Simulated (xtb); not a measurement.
# GeCl2F (SMILES [F][Ge]([Cl])[Cl]): GFN1-xTB (GBSA dmso, surface grid extreme)

We compute a geometry optimisation of GeCl2F. 

The results are computed with xtb 6.7.1.

3 further runs of the same task are left out: 3 set aside as unsound or not needed.

### Step 1. The system as given

GeCl2F: 4 atoms, total charge 0, spin state doublet. As SMILES, `[F][Ge]([Cl])[Cl]`. The shape was relaxed beforehand at GFN1-xTB. The run starts from this shape.

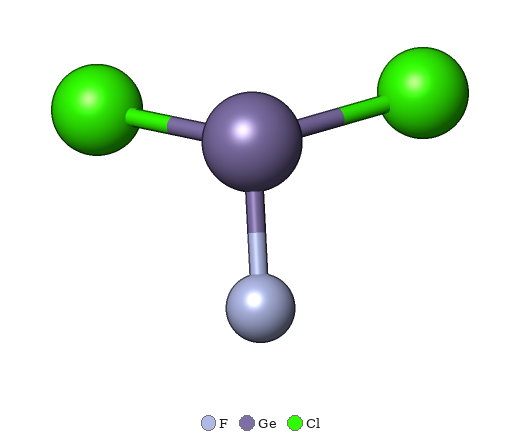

Viewed from a chosen angle; fluorine light blue, germanium purple, chlorine green.

### Step 2. A structure relaxation at GFN1-xTB (GBSA dmso, surface grid extreme)

input.inp reads:

```
$chrg 0
$spin 1
$gbsa
   gbsagrid=extreme
$end
```

input.xyz reads:

```xyz
4

F     -1.030010    -1.070148    -0.703256
Ge    -0.155366    -0.242873     0.567360
Cl    -0.689564     1.799793     0.206242
Cl     1.874930    -0.486771    -0.070347
```

Run with:

```
xtb input.xyz --input input.inp --gbsa dmso --opt --gfn 1 > out.txt 2> xtb.err
```

Standard output:

```text
* xtb version 6.7.1
   ID    Z sym.   atoms
    1    9 F      1
    2   32 Ge     2
    3   17 Cl     3, 4

           -------------------------------------------------
          |                Calculation Setup                |
           -------------------------------------------------

          program call               : xtb input.xyz --input input.inp --gbsa dmso --opt --gfn 1
          coordinate file            : input.xyz
          omp threads                :                     1

           -------------------------------------------------
          |                 G F N 1 - x T B                 |
           -------------------------------------------------

      * Hamiltonian:
        H0-scaling (s, p, d)           1.850000    2.250000    2.000000
        zeta-weighting                 0.000000
      * Dispersion:
        s8                             2.400000
        a1                             0.630000
        a2                             5.000000
        s9                             0.000000
      * Repulsion:
        kExp                           1.500000
        rExp                           1.000000
      * Coulomb:
        alpha                          2.000000
        third order                    atomic
        anisotropic                    false
      * Halogen bond correction:
        rad-scale                      1.300000
        damping                        0.440000

      * Solvation model:               GBSA
        Solvent                        dmso
        Parameter file                 internal GFN1-xTB/GBSA
        Dielectric constant                4.7200E+01
        Reference state                gsolv [1 M gas/solution]
        Free energy shift                  4.2202E-03 Eh       2.6482E+00 kcal/mol
        Temperature                        2.9815E+02 K
        Density                            1.1000E+00 kg/L
        Solvent mass                       7.8130E+01 g/mol
        Interaction kernel             Still
        Born radius scaling (c1)           1.4775E+00
        Born radii integrator          GBOBC
        Born offset                        1.6583E-02 a0       3.1337E-02 AA
        H-bond correction              true
        Ion screening                  false
        Surface tension                    1.0000E-05 Eh       1.5569E+01 dyn/cm
        Grid points                              5810 per atom

          ...................................................
          :                      SETUP                      :
          :.................................................:
          :  # basis functions                  34          :
          :  # atomic orbitals                  31          :
          :  # shells                           11          :
          :  # electrons                        25          :
          :  # halogen bonds                     0          :
          :  max. iterations                   250          :
          :  Hamiltonian                  GFN1-xTB          :
          :  restarted?                      false          :
          :  GBSA solvation                   true          :
          :  PC potential                    false          :
          :  electronic temp.          300.0000000     K    :
          :  accuracy                    1.0000000          :
          :  -> integral cutoff          0.2500000E+02      :
          :  -> integral neglect         0.1000000E-07      :
          :  -> SCF convergence          0.1000000E-05 Eh   :
          :  -> wf. convergence          0.2000000E-04 e    :
          :  Broyden damping             0.4000000          :
          :  net charge                          0          :
          :  unpaired electrons                  1          :
          ...................................................

 iter      E             dE          RMSdq      gap      omega  full diag
   1    -15.3119368 -0.153119E+02  0.589E+00    5.26       0.0  T
   2    -15.2853028  0.266341E-01  0.446E+00    5.37       1.0  T
   3    -15.3921321 -0.106829E+00  0.212E+00    5.51       1.0  T
[... 6 lines of this table left out ...]
  10    -15.4131335 -0.178833E-09  0.592E-05    5.58     843.9  T

   *** convergence criteria satisfied after 10 iterations ***

         #    Occupation            Energy/Eh            Energy/eV
      -------------------------------------------------------------
         1        2.0000           -0.9095040             -24.7489
       ...           ...                  ...                  ...
         7        2.0000           -0.5137189             -13.9790
         8        2.0000           -0.4929995             -13.4152
         9        2.0000           -0.4894240             -13.3179
[... 8 lines of this table left out ...]
        18                         -0.0757065              -2.0601
       ...                                ...                  ...
        31                          0.1649290               4.4879
      -------------------------------------------------------------
                  HL-Gap            0.2052080 Eh            5.5840 eV
             Fermi-level           -0.3515660 Eh           -9.5666 eV

[... 12 lines left out ...]
         :: total energy             -15.401130483890 Eh    ::
[... 44 lines left out ...]
          :   energy convergence         0.5000000E-05 Eh   :
          :   grad. convergence          0.1000000E-02 Eh/α :
[... 25 lines left out ...]
 * total energy  :   -15.4011305 Eh     change       -0.2461853E-10 Eh
[... 17 lines left out ...]
 * total energy  :   -15.4012054 Eh     change       -0.7493559E-04 Eh
[... 18 lines left out ...]
 * total energy  :   -15.4012685 Eh     change       -0.6305923E-04 Eh
[... 18 lines left out ...]
 * total energy  :   -15.4013078 Eh     change       -0.3930358E-04 Eh
[... 18 lines left out ...]
 * total energy  :   -15.4013287 Eh     change       -0.2088155E-04 Eh
[... 17 lines left out ...]
 * total energy  :   -15.4013382 Eh     change       -0.9580340E-05 Eh
[... 17 lines left out ...]
 * total energy  :   -15.4013383 Eh     change       -0.7796099E-07 Eh
[... 4 lines left out ...]
   *** GEOMETRY OPTIMIZATION CONVERGED AFTER 7 ITERATIONS ***
[... 2 lines left out ...]
 total energy gain   :        -0.0002078 Eh       -0.1304 kcal/mol
[... 15 lines left out ...]
 final structure:
[... 22 lines left out ...]
          |                Final Singlepoint                |
[... 19 lines left out ...]
          :  -> SCF convergence          0.1000000E-05 Eh   :
          :  -> wf. convergence          0.2000000E-04 e    :
[... 5 lines left out ...]
 iter      E             dE          RMSdq      gap      omega  full diag
   1    -15.4129680 -0.154130E+02  0.339E-07    5.51       0.0  T
   2    -15.4129680  0.230926E-13  0.207E-07    5.51  100000.0  T
   3    -15.4129680 -0.888178E-14  0.212E-07    5.51  100000.0  T

   *** convergence criteria satisfied after 3 iterations ***

         #    Occupation            Energy/Eh            Energy/eV
      -------------------------------------------------------------
         1        2.0000           -0.9100556             -24.7639
       ...           ...                  ...                  ...
         7        2.0000           -0.5103173             -13.8864
         8        2.0000           -0.4924952             -13.4015
         9        2.0000           -0.4892924             -13.3143
[... 8 lines of this table left out ...]
        18                         -0.0745768              -2.0293
       ...                                ...                  ...
        31                          0.1684197               4.5829
      -------------------------------------------------------------
                  HL-Gap            0.2025608 Eh            5.5120 eV
             Fermi-level           -0.3530654 Eh           -9.6074 eV

 SCC (total)                   0 d,  0 h,  0 min,  0.014 sec
 SCC setup                      ...        0 min,  0.002 sec ( 10.777%)
 Dispersion                     ...        0 min,  0.000 sec (  0.254%)
 classical contributions        ...        0 min,  0.000 sec (  0.225%)
 integral evaluation            ...        0 min,  0.004 sec ( 28.968%)
 iterations                     ...        0 min,  0.002 sec ( 11.639%)
 molecular gradient             ...        0 min,  0.007 sec ( 45.662%)
 printout                       ...        0 min,  0.000 sec (  2.204%)

         :::::::::::::::::::::::::::::::::::::::::::::::::::::
         ::                     SUMMARY                     ::
         :::::::::::::::::::::::::::::::::::::::::::::::::::::
         :: total energy             -15.401338322169 Eh    ::
         :: total w/o Gsasa/hb       -15.399214411383 Eh    ::
         :: gradient norm              0.000198997407 Eh/a0 ::
         :: HOMO-LUMO gap              5.511960879827 eV    ::
         ::.................................................::
         :: SCC energy               -15.412967970841 Eh    ::
         :: -> electrostatic           0.039779887850 Eh    ::
         :: -> Gsolv                  -0.007928992831 Eh    ::
         ::    -> Gelec               -0.005805082045 Eh    ::
         ::    -> Gsasa               -0.006344098048 Eh    ::
         ::    -> Ghb                  0.000000000000 Eh    ::
         ::    -> Gshift               0.004220187262 Eh    ::
         :: repulsion energy           0.013088682266 Eh    ::
         :: dispersion energy         -0.001459033594 Eh    ::
         :: halogen bond corr.         0.000000000000 Eh    ::
         :: add. restraining           0.000000000000 Eh    ::
         :: total charge               0.000000000000 e     ::
         :::::::::::::::::::::::::::::::::::::::::::::::::::::

           -------------------------------------------------
          |                Property Printout                |
           -------------------------------------------------

    * Orbital Energies and Occupations

         #    Occupation            Energy/Eh            Energy/eV
      -------------------------------------------------------------
         1        2.0000           -0.9100556             -24.7639
         2        2.0000           -0.9098699             -24.7588
         3        2.0000           -0.7885095             -21.4564
[... 20 lines of this table left out ...]
        24                         -0.0400775              -1.0906
       ...                                ...                  ...
        31                          0.1684197               4.5829
      -------------------------------------------------------------
                  HL-Gap            0.2025608 Eh            5.5120 eV
             Fermi-level           -0.3530654 Eh           -9.6074 eV

  Mulliken/CM5 charges         n(s)   n(p)   n(d)
     1F    -0.38681 -0.39537   1.856  5.531  0.000
     2Ge    0.54939  0.53046   1.420  1.400  0.631
     3Cl   -0.08129 -0.06754   1.940  5.144 -0.003
     4Cl   -0.08129 -0.06754   1.940  5.144 -0.003

Wiberg/Mayer (AO) data.
largest (>0.10) Wiberg bond orders for each atom

 ---------------------------------------------------------------------------
     #   Z sym  total        # sym  WBO       # sym  WBO       # sym  WBO
 ---------------------------------------------------------------------------
     1   9 F    1.047 --     2 Ge   0.943
     2  32 Ge   3.550 --     3 Cl   1.304     4 Cl   1.304     1 F    0.943
     3  17 Cl   1.429 --     2 Ge   1.304
     4  17 Cl   1.429 --     2 Ge   1.304
 ---------------------------------------------------------------------------

Topologies differ in total number of bonds
Writing topology from bond orders to xtbtopo.mol

 dipole moment from electron density (au)
     X       Y       Z
   0.1419   0.0046   1.2780  total (Debye):    3.268

           -------------------------------------------------
          |                Geometry Summary                 |
           -------------------------------------------------

      molecular mass/u    :      162.5318285
   center of mass at/Å    :        0.0716349       0.0554600       0.2057534
  moments of inertia/u·Å² :        0.1288274E+03   0.2379026E+03   0.3133991E+03
rotational constants/cm⁻¹ :        0.1308544E+00   0.7085939E-01   0.5378966E-01

 * 2 selected distances

     #   Z          #   Z                                           value/Å
     2  32 Ge       3  17 Cl                                      2.1368350 (min)
     2  32 Ge       4  17 Cl                                      2.1368374 (max)

 * 1 distinct bonds (by element types)

   Z      Z             #   av. dist./Å        max./Å        min./Å
  17 Cl  32 Ge          2     2.1368362     2.1368374     2.1368350

optimized geometry written to: xtbopt.xyz

           -------------------------------------------------
          | TOTAL ENERGY              -15.401338322169 Eh   |
          | GRADIENT NORM               0.000198997407 Eh/α |
          | HOMO-LUMO GAP               5.511960879827 eV   |
           -------------------------------------------------

------------------------------------------------------------------------
------------------------------------------------------------------------
 total:
 * wall-time:     0 d,  0 h,  0 min,  0.151 sec
 *  cpu-time:     0 d,  0 h,  0 min,  0.146 sec
 * ratio c/w:     0.970 speedup
 SCF:
 * wall-time:     0 d,  0 h,  0 min,  0.016 sec
 *  cpu-time:     0 d,  0 h,  0 min,  0.016 sec
 * ratio c/w:     0.996 speedup
 ANC optimizer:
 * wall-time:     0 d,  0 h,  0 min,  0.116 sec
 *  cpu-time:     0 d,  0 h,  0 min,  0.114 sec
 * ratio c/w:     0.981 speedup
```

Standard error:

```text
normal termination of xtb
```

It also wrote xtbopt.xyz:

```text
4
 energy: -15.401338322169 gnorm: 0.000198997407 xtb: 6.7.1
F           -1.03340200442638       -1.07250230020476       -0.71528379737803
Ge          -0.14420725451264       -0.23224299318793        0.58297452285959
Cl          -0.69533217970332        1.79733757263453        0.20465306206486
Cl           1.87293143864234       -0.49259127924184       -0.07234478754642
```

It took 0.2 s on 1 thread of Intel Xeon at 2.50GHz (Skylake/Cascade Lake), shared host.

Steps, from the record of the run:

```
step  energy from the first frame kept (eV)
   0                                 0.0000
   1                                -0.0020
   2                                -0.0038
   3                                -0.0048
   4                                -0.0054
   5                                -0.0057
   6                                -0.0057
```

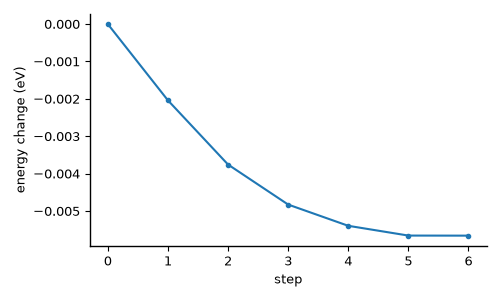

Energy along the run.

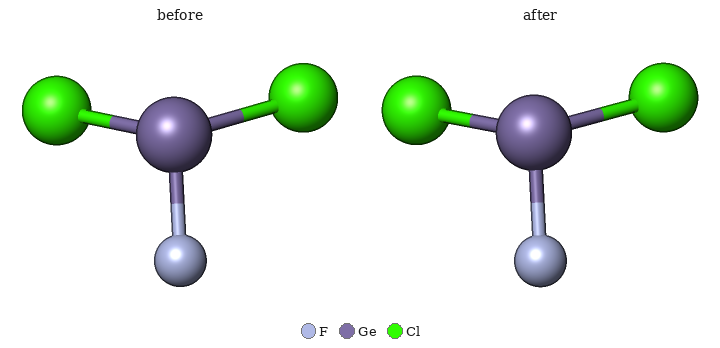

Before and after, at one scale.

After the run. Bond lengths: F1–Ge2 1.784 Å, Ge2–Cl3 2.137 Å, Ge2–Cl4 2.137 Å. Angles: F1–Ge2–Cl3 101.0°, F1–Ge2–Cl4 101.0°, Cl3–Ge2–Cl4 107.8°.

### Step 3. What came out

Level: GFN1-xTB (GBSA dmso, surface grid extreme).

| quantity | value |
| --- | --- |
| total energy at the end | -15.40134 Eh |
| dipole moment | 3.27 D |
| HOMO energy (partly filled) | -10.42 eV |
| LUMO energy | -4.91 eV |
| dispersion energy | -3.83 kJ/mol |
| solvent term in the energy | -20.8 kJ/mol |

What this shows: At the final geometry: Bond lengths: F1–Ge2 1.784 Å, Ge2–Cl3 2.137 Å, Ge2–Cl4 2.137 Å. Angles: F1–Ge2–Cl3 101.0°, F1–Ge2–Cl4 101.0°, Cl3–Ge2–Cl4 107.8°. The optimisation took 7 steps and changed the energy by -0.006 eV.
